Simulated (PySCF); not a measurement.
## A study: Ga(CO)F3 (CF$_{3}$GaO)

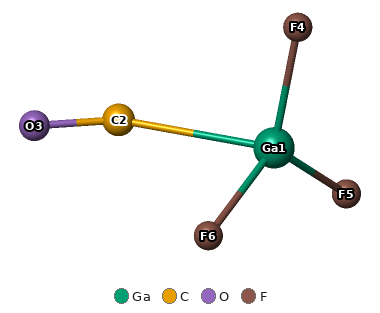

The molecule, with its atoms numbered as below. No frequency check shows the geometry to be a minimum.

Coordinates in Å:

```
Ga1     -0.4663    0.0054   -0.0622
C2       1.5848   -0.0588    0.6549
O3       2.6587   -0.0309    0.3855
F4      -0.7546    1.6887    0.1450
F5      -1.3572   -1.1522    0.8349
F6       0.2980   -0.4884   -1.5449
```

## 1. Bonding charge

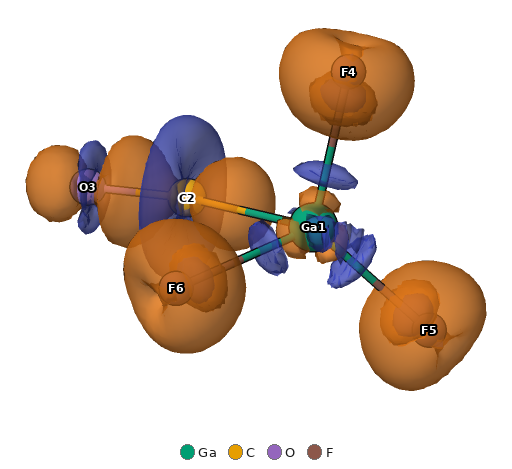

Deformation density (molecule less spherical, spin-averaged free atoms at the same positions), surfaces at ±0.1 e/Å³; orange: gain, blue: loss.

PySCF calculation, TPSS/def2-SVPD, gas phase; geometry: GFN2-xTB.

Question: Describe the bonding that the map shows.

Answer: C2–O3: +0.86 e/Å³ at the bond critical point (bond length 1.11 Å). Ga1–C2: −0.01 e/Å³ at the bond critical point (bond length 2.17 Å). Ga1–F6: −0.01 e/Å³ at the bond critical point (bond length 1.74 Å); up to 0.6 Å beside the axis the gain reaches +0.13 e/Å³. Ga1–F5: −0.01 e/Å³ at the bond critical point (bond length 1.71 Å); up to 0.6 Å beside the axis the gain reaches +0.13 e/Å³. Ga1–F4: −0.01 e/Å³ at the bond critical point (bond length 1.72 Å); up to 0.6 Å beside the axis the gain reaches +0.13 e/Å³. In all, 1.6 electrons gather in the regions of gain relative to the promolecule. A small or negative value marks a very polar bond, one between electron-rich atoms, whose free-atom densities already overlap strongly, a long bond to a heavier atom, or a closed-shell contact such as a hydrogen bond.

## 2. Bond critical points

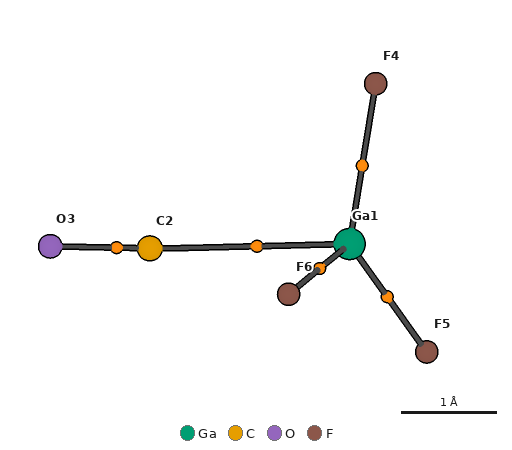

Molecular graph of the electron density (QTAIM): bond paths, bond critical points (orange), ring points (yellow, if any); weak paths are dashed.

Question: How many critical points of each kind are there, and does the count close?

Answer: 6 nuclei, 5 bond, 0 ring and 0 cage critical points: 6 − 5 + 0 − 0 = 1, as the Poincaré–Hopf relation requires.

Question: What does the calculation give at each kind of bond critical point?

Answer:
| bond | length (Å) | ρ (a.u.) | ∇²ρ (a.u.) | ε | H (a.u.) |
| --- | --- | --- | --- | --- | --- |
| C2–O3 | 1.107 | 0.508 | +1.59 | 0.00 | −0.902 |
| Ga1–F5 | 1.714 | 0.136 | +1.10 | 0.00 | −0.001 |
| Ga1–F4 | 1.720 | 0.134 | +1.07 | 0.00 | −0.001 |
| Ga1–F6 | 1.740 | 0.127 | +0.99 | 0.00 | −0.002 |
| Ga1–C2 | 2.174 | 0.062 | +0.15 | 0.04 | −0.020 |

Question: What kind of interaction is Ga1–F4?

Answer: On the border between closed-shell and intermediate: ρ = 0.134, ∇²ρ = +1.07, H = −0.001 a.u.

## 3. Local ionisation energy

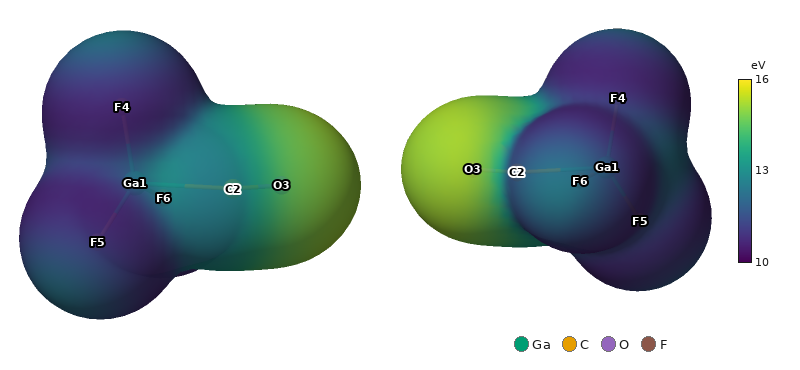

Average local ionisation energy on the surface of electron density 0.001 a.u. (back view left, front view right).

Question: Where are the most loosely bound electrons on this surface?

Answer: The lowest value is 10.6 eV, 1.7 Å from F4. For comparison, the highest occupied orbital lies at −9.4 eV.

## 4. Localised orbitals

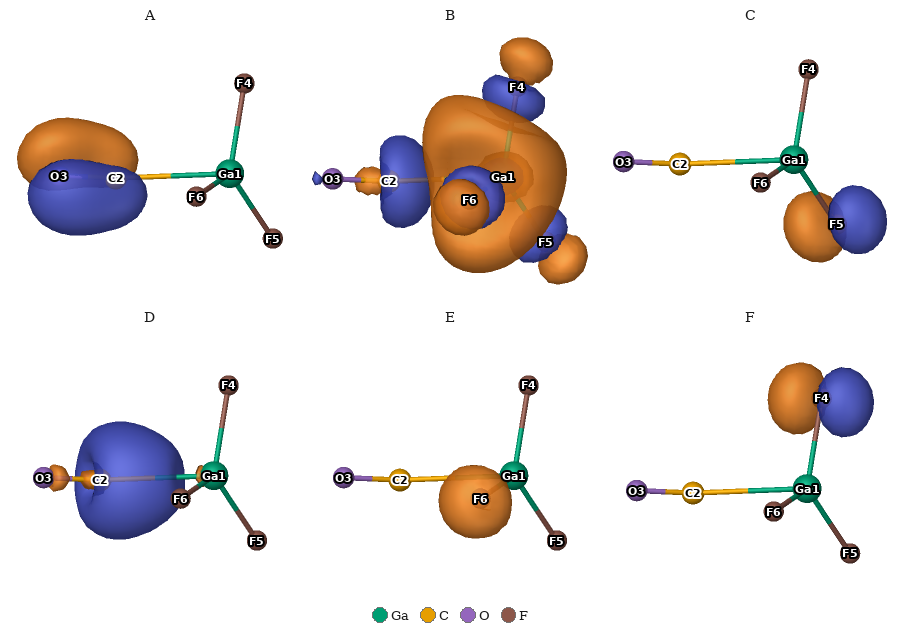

Intrinsic bond orbitals (IBO), occupied and valence-virtual; each surface holds about 80 % of the orbital's density. Energies are diagonal elements of the Fock matrix.

PySCF calculation, PBE0/def2-TZVP, gas phase; geometry: GFN2-xTB.

Question: What does each orbital represent in a Lewis picture?

Answer: By panel:
- A: π bond O3–C2 (O3 70 %, C2 30 %; −15.6 eV)
- B: antibonding multicentre orbital mainly over Ga1, C2, F6 and F4 (Ga1 69 %, C2 9 %, F6 8 %; 1.6 eV)
- C: lone pair on F5 (p-type) (F5 96 %, Ga1 3 %; −11.6 eV)
- D: pair mostly on C2, shared in part with Ga1 (C2 84 %, Ga1 15 %; −15.2 eV)
- E: lone pair on F6 (sp0.7-type) (F6 99 %; −21.6 eV)
- F: lone pair on F4 (p-type) (F4 96 %; −11.6 eV)

Time and hardware: of two timed runs behind this (inputs of 6 atoms), the shorter took 29 s of wall time and the longer 47 s, on one thread of Arm Neoverse V1. The hosts were shared, so the times are rough.
